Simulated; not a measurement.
CH5SSi: molecular dynamics (part 1 of 3)

System: CH5SSi, multiplicity 2.
Method: UKS PBE0/def2-SVP.

It belongs to a series of runs on one base structure; here: dynamics from the highest image of the converged band. Figures and captions count atoms from 1; the log counts them from 0 in places.

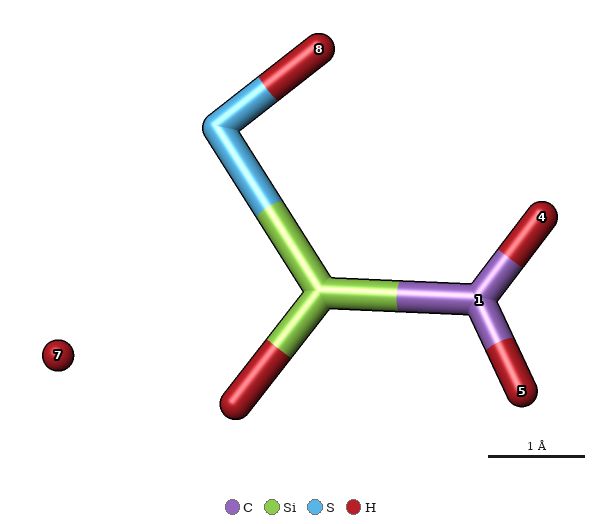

**Figure 1.** The structure as given in the input (stick view, seen at a tilt; atoms are numbered from 1 in the order of the input). Bond lengths as drawn: C–H 1.09 Å, C–Si 1.70 Å, H–S 1.35 Å, H–Si 1.48 Å and S–Si 2.12 Å.

## Input
```yaml
crystal:
  periodic: [false, false, false]
  atoms:
    - { symbol: C, position_ang: [-1.412897, 0.196946, -0.884599] }
    - { symbol: Si, position_ang: [-0.106218, 0.337837, 0.197908] }
    - { symbol: S, position_ang: [0.891344, -1.247317, 1.198552] }
    - { symbol: H, position_ang: [-1.867611, -0.75479, -1.169701] }
    - { symbol: H, position_ang: [-1.841717, 1.09605, -1.336563] }
    - { symbol: H, position_ang: [0.523558, 1.619021, 0.596236] }
    - { symbol: H, position_ang: [3.693234, 0.963555, 0.750927] }
    - { symbol: H, position_ang: [0.120305, -2.211301, 0.647228] }
magnetization:
  spin_polarized: true
  initial_magnetization: 1
basis:
  gaussian: { orbitals: def2-SVP }
hamiltonian:
  xc: pbe0
md:
  timestep: 0.5
  n_steps: 200
  ensemble: nve
  temperature: 300.0
  initial_velocities: maxwell_boltzmann
  seed: 6085
```

Machine: 2 threads of Arm Neoverse V2, 24 GiB of memory available, shared host.

Run as:
```bash
dft run input.yaml --threads 2 --pin off --max-ram 3072MiB --backend cpu --events-out ev --progress --plain --runs-dir out
```

## The program's output
```
Engine: dft, aarch64-unknown-linux-gnu
Functional definition: PBE0
  parameter a = 0.25
  parameter kappa = 0.804
  parameter beta = 0.06672455060314922
  exchange = (1 - a)*pbe_x(kappa = kappa, mu = beta*pi^2/3) + a*exact_x
  correlation = pbe_c(beta = beta)
786 factors; integrals over basis functions are off by at most 3.1e-4 eV
mean field evaluation 1: about -19805.6464 eV, gradient 3.6e1 eV
mean field evaluation 2: about -19789.1759 eV, gradient 5.6e1 eV
mean field evaluation 4: about -19812.7853 eV, gradient 2.9e0 eV
mean field evaluation 8: about -19812.8389 eV, gradient 7.0e-2 eV
mean field evaluation 16: about -19812.8389 eV, gradient 2.0e-4 eV
mean field -19812.83888906 eV, -728.1083995484 hartree, gradient 6.3e-5 eV, S^2 0.750018; 2 other end points of the search recorded, 0 dependent functions left out
the calculation of the forces begins
reference -19812.83891849 eV, -728.1084006299 hartree; 21, 20 occupied and 54, 55 virtual orbitals, 786 factors
md step     0: t =     0.00 fs  T =   300.0 K  F+E_penalty+E_count = -19812.83888906 eV  E_kin = 0.232668 eV  conserved = -19812.60622106 eV  (40 SCF iters)
these checks for a lower state are left out or cut short: starts, cluster_reference, orbital_swaps, neighbouring_geometries, increment
786 factors; integrals over basis functions are off by at most 3.1e-4 eV
mean field -19812.83359426 eV, -728.1082049681 hartree, gradient 7.0e-5 eV, S^2 0.750018; 0 other end points of the search recorded, 0 dependent functions left out
the calculation of the forces begins
reference -19812.83362368 eV, -728.1082060493 hartree; 21, 20 occupied and 54, 55 virtual orbitals, 786 factors
md step     1: t =     0.50 fs  T =   293.2 K  F+E_penalty+E_count = -19812.83359426 eV  E_kin = 0.227409 eV  conserved = -19812.60618517 eV  (30 SCF iters)
[... from here on the SCF iterations and repeated set-up lines of each step are left out, up to the last step ...]
md step     2: t =     1.00 fs  T =   274.1 K  F+E_penalty+E_count = -19812.81855688 eV  E_kin = 0.212554 eV  conserved = -19812.60600288 eV  (30 SCF iters)
md step     3: t =     1.50 fs  T =   246.4 K  F+E_penalty+E_count = -19812.79680608 eV  E_kin = 0.191097 eV  conserved = -19812.60570927 eV  (28 SCF iters)
md step     4: t =     2.00 fs  T =   216.2 K  F+E_penalty+E_count = -19812.77307726 eV  E_kin = 0.167702 eV  conserved = -19812.60537481 eV  (29 SCF iters)
md step     5: t =     2.50 fs  T =   190.3 K  F+E_penalty+E_count = -19812.75269132 eV  E_kin = 0.147601 eV  conserved = -19812.60508993 eV  (28 SCF iters)
md step     6: t =     3.00 fs  T =   174.3 K  F+E_penalty+E_count = -19812.74014165 eV  E_kin = 0.135203 eV  conserved = -19812.60493862 eV  (30 SCF iters)
md step     7: t =     3.50 fs  T =   171.3 K  F+E_penalty+E_count = -19812.73779932 eV  E_kin = 0.132831 eV  conserved = -19812.60496806 eV  (28 SCF iters)
md step     8: t =     4.00 fs  T =   180.6 K  F+E_penalty+E_count = -19812.74519846 eV  E_kin = 0.140030 eV  conserved = -19812.60516804 eV  (30 SCF iters)
md step     9: t =     4.50 fs  T =   198.2 K  F+E_penalty+E_count = -19812.75920344 eV  E_kin = 0.153731 eV  conserved = -19812.60547243 eV  (28 SCF iters)
md step    10: t =     5.00 fs  T =   218.2 K  F+E_penalty+E_count = -19812.77502553 eV  E_kin = 0.169241 eV  conserved = -19812.60578483 eV  (30 SCF iters)
md step    11: t =     5.50 fs  T =   234.3 K  F+E_penalty+E_count = -19812.78771294 eV  E_kin = 0.181700 eV  conserved = -19812.60601295 eV  (28 SCF iters)
md step    12: t =     6.00 fs  T =   241.7 K  F+E_penalty+E_count = -19812.79358040 eV  E_kin = 0.187480 eV  conserved = -19812.60610019 eV  (31 SCF iters)
md step    13: t =     6.50 fs  T =   238.6 K  F+E_penalty+E_count = -19812.79110537 eV  E_kin = 0.185066 eV  conserved = -19812.60603949 eV  (31 SCF iters)
md step    14: t =     7.00 fs  T =   225.9 K  F+E_penalty+E_count = -19812.78106060 eV  E_kin = 0.175191 eV  conserved = -19812.60586959 eV  (28 SCF iters)
md step    15: t =     7.50 fs  T =   206.7 K  F+E_penalty+E_count = -19812.76593665 eV  E_kin = 0.160280 eV  conserved = -19812.60565653 eV  (28 SCF iters)
md step    16: t =     8.00 fs  T =   185.0 K  F+E_penalty+E_count = -19812.74894598 eV  E_kin = 0.143482 eV  conserved = -19812.60546378 eV  (28 SCF iters)
md step    17: t =     8.50 fs  T =   164.7 K  F+E_penalty+E_count = -19812.73303056 eV  E_kin = 0.127698 eV  conserved = -19812.60533288 eV  (28 SCF iters)
md step    18: t =     9.00 fs  T =   148.2 K  F+E_penalty+E_count = -19812.72021394 eV  E_kin = 0.114942 eV  conserved = -19812.60527199 eV  (29 SCF iters)
md step    19: t =     9.50 fs  T =   136.9 K  F+E_penalty+E_count = -19812.71144927 eV  E_kin = 0.106184 eV  conserved = -19812.60526500 eV  (28 SCF iters)
md step    20: t =    10.00 fs  T =   131.0 K  F+E_penalty+E_count = -19812.70684901 eV  E_kin = 0.101562 eV  conserved = -19812.60528712 eV  (28 SCF iters)
md step    21: t =    10.50 fs  T =   129.9 K  F+E_penalty+E_count = -19812.70605453 eV  E_kin = 0.100735 eV  conserved = -19812.60531991 eV  (28 SCF iters)
md step    22: t =    11.00 fs  T =   133.0 K  F+E_penalty+E_count = -19812.70852395 eV  E_kin = 0.103167 eV  conserved = -19812.60535669 eV  (29 SCF iters)
md step    23: t =    11.50 fs  T =   139.6 K  F+E_penalty+E_count = -19812.71365066 eV  E_kin = 0.108251 eV  conserved = -19812.60539949 eV  (29 SCF iters)
md step    24: t =    12.00 fs  T =   148.7 K  F+E_penalty+E_count = -19812.72074866 eV  E_kin = 0.115297 eV  conserved = -19812.60545209 eV  (28 SCF iters)
md step    25: t =    12.50 fs  T =   159.2 K  F+E_penalty+E_count = -19812.72899821 eV  E_kin = 0.123482 eV  conserved = -19812.60551648 eV  (29 SCF iters)
md step    26: t =    13.00 fs  T =   170.0 K  F+E_penalty+E_count = -19812.73742098 eV  E_kin = 0.131830 eV  conserved = -19812.60559073 eV  (29 SCF iters)
md step    27: t =    13.50 fs  T =   179.5 K  F+E_penalty+E_count = -19812.74491169 eV  E_kin = 0.139243 eV  conserved = -19812.60566903 eV  (48 SCF iters)
md step    28: t =    14.00 fs  T =   186.4 K  F+E_penalty+E_count = -19812.75031933 eV  E_kin = 0.144575 eV  conserved = -19812.60574416 eV  (30 SCF iters)
md step    29: t =    14.50 fs  T =   189.2 K  F+E_penalty+E_count = -19812.75256431 eV  E_kin = 0.146758 eV  conserved = -19812.60580670 eV  (30 SCF iters)
md step    30: t =    15.00 fs  T =   186.9 K  F+E_penalty+E_count = -19812.75080376 eV  E_kin = 0.144963 eV  conserved = -19812.60584041 eV  (29 SCF iters)
md step    31: t =    15.50 fs  T =   179.0 K  F+E_penalty+E_count = -19812.74467785 eV  E_kin = 0.138853 eV  conserved = -19812.60582497 eV  (29 SCF iters)
md step    32: t =    16.00 fs  T =   166.2 K  F+E_penalty+E_count = -19812.73461086 eV  E_kin = 0.128868 eV  conserved = -19812.60574322 eV  (29 SCF iters)
md step    33: t =    16.50 fs  T =   150.2 K  F+E_penalty+E_count = -19812.72204813 eV  E_kin = 0.116453 eV  conserved = -19812.60559501 eV  (28 SCF iters)
md step    34: t =    17.00 fs  T =   134.1 K  F+E_penalty+E_count = -19812.70942067 eV  E_kin = 0.104011 eV  conserved = -19812.60540986 eV  (29 SCF iters)
md step    35: t =    17.50 fs  T =   121.7 K  F+E_penalty+E_count = -19812.69966544 eV  E_kin = 0.094420 eV  conserved = -19812.60524506 eV  (27 SCF iters)
md step    36: t =    18.00 fs  T =   116.3 K  F+E_penalty+E_count = -19812.69534279 eV  E_kin = 0.090179 eV  conserved = -19812.60516406 eV  (28 SCF iters)
md step    37: t =    18.50 fs  T =   119.2 K  F+E_penalty+E_count = -19812.69767787 eV  E_kin = 0.092473 eV  conserved = -19812.60520509 eV  (28 SCF iters)
md step    38: t =    19.00 fs  T =   129.8 K  F+E_penalty+E_count = -19812.70599530 eV  E_kin = 0.100637 eV  conserved = -19812.60535804 eV  (28 SCF iters)
md step    39: t =    19.50 fs  T =   144.8 K  F+E_penalty+E_count = -19812.71787474 eV  E_kin = 0.112306 eV  conserved = -19812.60556827 eV  (28 SCF iters)
md step    40: t =    20.00 fs  T =   160.2 K  F+E_penalty+E_count = -19812.72997940 eV  E_kin = 0.124216 eV  conserved = -19812.60576302 eV  (28 SCF iters)
md step    41: t =    20.50 fs  T =   171.9 K  F+E_penalty+E_count = -19812.73916801 eV  E_kin = 0.133284 eV  conserved = -19812.60588356 eV  (28 SCF iters)
md step    42: t =    21.00 fs  T =   177.3 K  F+E_penalty+E_count = -19812.74340725 eV  E_kin = 0.137502 eV  conserved = -19812.60590565 eV  (28 SCF iters)
md step    43: t =    21.50 fs  T =   175.8 K  F+E_penalty+E_count = -19812.74217285 eV  E_kin = 0.136332 eV  conserved = -19812.60584039 eV  (28 SCF iters)
md step    44: t =    22.00 fs  T =   168.4 K  F+E_penalty+E_count = -19812.73631034 eV  E_kin = 0.130589 eV  conserved = -19812.60572171 eV  (27 SCF iters)
md step    45: t =    22.50 fs  T =   157.2 K  F+E_penalty+E_count = -19812.72753585 eV  E_kin = 0.121946 eV  conserved = -19812.60558985 eV  (28 SCF iters)
md step    46: t =    23.00 fs  T =   144.9 K  F+E_penalty+E_count = -19812.71782568 eV  E_kin = 0.112349 eV  conserved = -19812.60547676 eV  (29 SCF iters)
md step    47: t =    23.50 fs  T =   133.5 K  F+E_penalty+E_count = -19812.70890463 eV  E_kin = 0.103503 eV  conserved = -19812.60540157 eV  (29 SCF iters)
md step    48: t =    24.00 fs  T =   124.5 K  F+E_penalty+E_count = -19812.70194020 eV  E_kin = 0.096572 eV  conserved = -19812.60536828 eV  (29 SCF iters)
md step    49: t =    24.50 fs  T =   118.8 K  F+E_penalty+E_count = -19812.69747423 eV  E_kin = 0.092107 eV  conserved = -19812.60536757 eV  (30 SCF iters)
md step    50: t =    25.00 fs  T =   116.3 K  F+E_penalty+E_count = -19812.69555564 eV  E_kin = 0.090173 eV  conserved = -19812.60538261 eV  (30 SCF iters)
md step    51: t =    25.50 fs  T =   116.8 K  F+E_penalty+E_count = -19812.69599175 eV  E_kin = 0.090595 eV  conserved = -19812.60539630 eV  (30 SCF iters)
md step    52: t =    26.00 fs  T =   120.2 K  F+E_penalty+E_count = -19812.69860889 eV  E_kin = 0.093211 eV  conserved = -19812.60539783 eV  (30 SCF iters)
md step    53: t =    26.50 fs  T =   126.4 K  F+E_penalty+E_count = -19812.70340938 eV  E_kin = 0.098020 eV  conserved = -19812.60538960 eV  (30 SCF iters)
md step    54: t =    27.00 fs  T =   135.6 K  F+E_penalty+E_count = -19812.71053195 eV  E_kin = 0.105144 eV  conserved = -19812.60538844 eV  (29 SCF iters)
md step    55: t =    27.50 fs  T =   147.7 K  F+E_penalty+E_count = -19812.71999673 eV  E_kin = 0.114577 eV  conserved = -19812.60541972 eV  (30 SCF iters)
md step    56: t =    28.00 fs  T =   162.2 K  F+E_penalty+E_count = -19812.73132310 eV  E_kin = 0.125818 eV  conserved = -19812.60550486 eV  (29 SCF iters)
md step    57: t =    28.50 fs  T =   177.4 K  F+E_penalty+E_count = -19812.74321250 eV  E_kin = 0.137567 eV  conserved = -19812.60564568 eV  (31 SCF iters)
md step    58: t =    29.00 fs  T =   190.5 K  F+E_penalty+E_count = -19812.75353094 eV  E_kin = 0.147715 eV  conserved = -19812.60581610 eV  (31 SCF iters)
md step    59: t =    29.50 fs  T =   198.3 K  F+E_penalty+E_count = -19812.75973105 eV  E_kin = 0.153768 eV  conserved = -19812.60596263 eV  (31 SCF iters)
md step    60: t =    30.00 fs  T =   198.1 K  F+E_penalty+E_count = -19812.75966461 eV  E_kin = 0.153640 eV  conserved = -19812.60602482 eV  (41 SCF iters)
md step    61: t =    30.50 fs  T =   188.9 K  F+E_penalty+E_count = -19812.75249191 eV  E_kin = 0.146529 eV  conserved = -19812.60596302 eV  (32 SCF iters)
md step    62: t =    31.00 fs  T =   172.1 K  F+E_penalty+E_count = -19812.73927875 eV  E_kin = 0.133500 eV  conserved = -19812.60577862 eV  (31 SCF iters)
md step    63: t =    31.50 fs  T =   151.4 K  F+E_penalty+E_count = -19812.72296074 eV  E_kin = 0.117441 eV  conserved = -19812.60551928 eV  (31 SCF iters)
md step    64: t =    32.00 fs  T =   132.0 K  F+E_penalty+E_count = -19812.70760457 eV  E_kin = 0.102341 eV  conserved = -19812.60526335 eV  (30 SCF iters)
md step    65: t =    32.50 fs  T =   118.8 K  F+E_penalty+E_count = -19812.69720751 eV  E_kin = 0.092118 eV  conserved = -19812.60508977 eV  (30 SCF iters)
md step    66: t =    33.00 fs  T =   115.3 K  F+E_penalty+E_count = -19812.69448459 eV  E_kin = 0.089436 eV  conserved = -19812.60504846 eV  (30 SCF iters)
md step    67: t =    33.50 fs  T =   122.4 K  F+E_penalty+E_count = -19812.70009213 eV  E_kin = 0.094948 eV  conserved = -19812.60514441 eV  (30 SCF iters)
md step    68: t =    34.00 fs  T =   138.2 K  F+E_penalty+E_count = -19812.71253027 eV  E_kin = 0.107188 eV  conserved = -19812.60534218 eV  (30 SCF iters)
md step    69: t =    34.50 fs  T =   158.7 K  F+E_penalty+E_count = -19812.72866932 eV  E_kin = 0.123085 eV  conserved = -19812.60558465 eV  (30 SCF iters)
md step    70: t =    35.00 fs  T =   179.0 K  F+E_penalty+E_count = -19812.74462655 eV  E_kin = 0.138812 eV  conserved = -19812.60581406 eV  (30 SCF iters)
md step    71: t =    35.50 fs  T =   194.3 K  F+E_penalty+E_count = -19812.75667603 eV  E_kin = 0.150690 eV  conserved = -19812.60598579 eV  (31 SCF iters)
md step    72: t =    36.00 fs  T =   201.0 K  F+E_penalty+E_count = -19812.76197710 eV  E_kin = 0.155905 eV  conserved = -19812.60607201 eV  (31 SCF iters)
md step    73: t =    36.50 fs  T =   197.3 K  F+E_penalty+E_count = -19812.75904758 eV  E_kin = 0.152988 eV  conserved = -19812.60605984 eV  (31 SCF iters)
md step    74: t =    37.00 fs  T =   183.1 K  F+E_penalty+E_count = -19812.74798916 eV  E_kin = 0.142038 eV  conserved = -19812.60595134 eV  (30 SCF iters)
md step    75: t =    37.50 fs  T =   160.8 K  F+E_penalty+E_count = -19812.73046548 eV  E_kin = 0.124702 eV  conserved = -19812.60576357 eV  (31 SCF iters)
md step    76: t =    38.00 fs  T =   133.9 K  F+E_penalty+E_count = -19812.70941357 eV  E_kin = 0.103882 eV  conserved = -19812.60553180 eV  (31 SCF iters)
md step    77: t =    38.50 fs  T =   107.2 K  F+E_penalty+E_count = -19812.68847147 eV  E_kin = 0.083166 eV  conserved = -19812.60530578 eV  (30 SCF iters)
md step    78: t =    39.00 fs  T =    85.2 K  F+E_penalty+E_count = -19812.67119577 eV  E_kin = 0.066060 eV  conserved = -19812.60513592 eV  (30 SCF iters)
md step    79: t =    39.50 fs  T =    71.2 K  F+E_penalty+E_count = -19812.66026549 eV  E_kin = 0.055208 eV  conserved = -19812.60505794 eV  (31 SCF iters)
md step    80: t =    40.00 fs  T =    66.8 K  F+E_penalty+E_count = -19812.65691832 eV  E_kin = 0.051837 eV  conserved = -19812.60508114 eV  (29 SCF iters)
md step    81: t =    40.50 fs  T =    71.7 K  F+E_penalty+E_count = -19812.66079906 eV  E_kin = 0.055611 eV  conserved = -19812.60518774 eV  (30 SCF iters)
md step    82: t =    41.00 fs  T =    83.7 K  F+E_penalty+E_count = -19812.67022949 eV  E_kin = 0.064886 eV  conserved = -19812.60534325 eV  (30 SCF iters)
md step    83: t =    41.50 fs  T =    99.6 K  F+E_penalty+E_count = -19812.68274370 eV  E_kin = 0.077233 eV  conserved = -19812.60551099 eV  (30 SCF iters)
md step    84: t =    42.00 fs  T =   116.1 K  F+E_penalty+E_count = -19812.69566923 eV  E_kin = 0.090007 eV  conserved = -19812.60566257 eV  (30 SCF iters)
md step    85: t =    42.50 fs  T =   130.0 K  F+E_penalty+E_count = -19812.70659016 eV  E_kin = 0.100809 eV  conserved = -19812.60578117 eV  (31 SCF iters)
md step    86: t =    43.00 fs  T =   139.0 K  F+E_penalty+E_count = -19812.71363749 eV  E_kin = 0.107780 eV  conserved = -19812.60585766 eV  (31 SCF iters)
md step    87: t =    43.50 fs  T =   141.5 K  F+E_penalty+E_count = -19812.71564831 eV  E_kin = 0.109762 eV  conserved = -19812.60588586 eV  (41 SCF iters)
```

Time and hardware: the PBE0/def2-SVP dynamics run behind this (8 atoms in its input) took 5.9 min of wall time on 2 threads of Arm Neoverse V2. The machine was shared with other jobs. The program was a development build.
